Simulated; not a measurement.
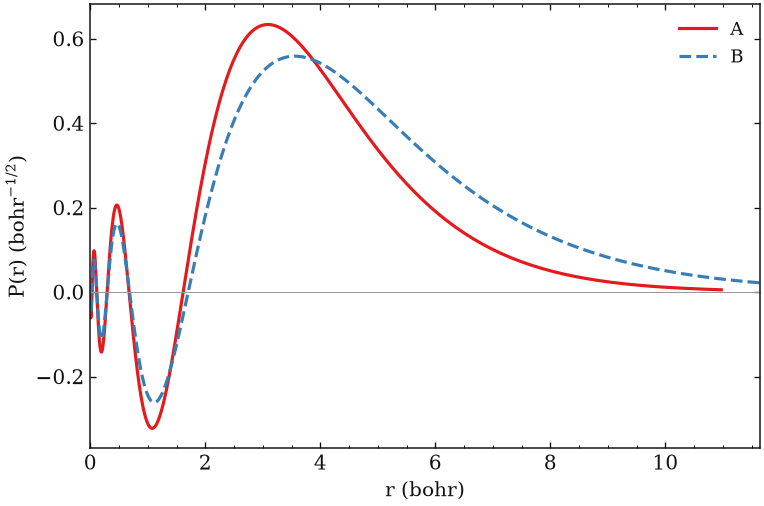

Two charge states of promethium were computed: Pm in [Xe] 4f4 5d1 6s2 (open shells shared over both j by 2j + 1); Pm⁺ in [Xe] 4f2 5d2 6s2 (open shells shared over both j by 2j + 1). Method: Dirac Kohn-Sham, PBE, spin-unpolarised, spherical densities, point nucleus; computed with the in-house radial solver.

The plot shows P(r) = r R(r) of the 6s orbital in both runs (large components where relativistic).

> Which curve belongs to which run?

A is Pm⁺ in [Xe] 4f2 5d2 6s2 (open shells shared over both j by 2j + 1) (⟨r⟩ = 3.46 bohr, eigenvalue −10.7 eV); B is Pm in [Xe] 4f4 5d1 6s2 (open shells shared over both j by 2j + 1) (⟨r⟩ = 4.16 bohr, eigenvalue −3.93 eV). Fewer electrons screen less, so the orbital shrinks.

Timing: of two timed runs behind this, the shorter took 0.25 s of wall time and the longer 0.28 s, on one thread (processor not recorded).
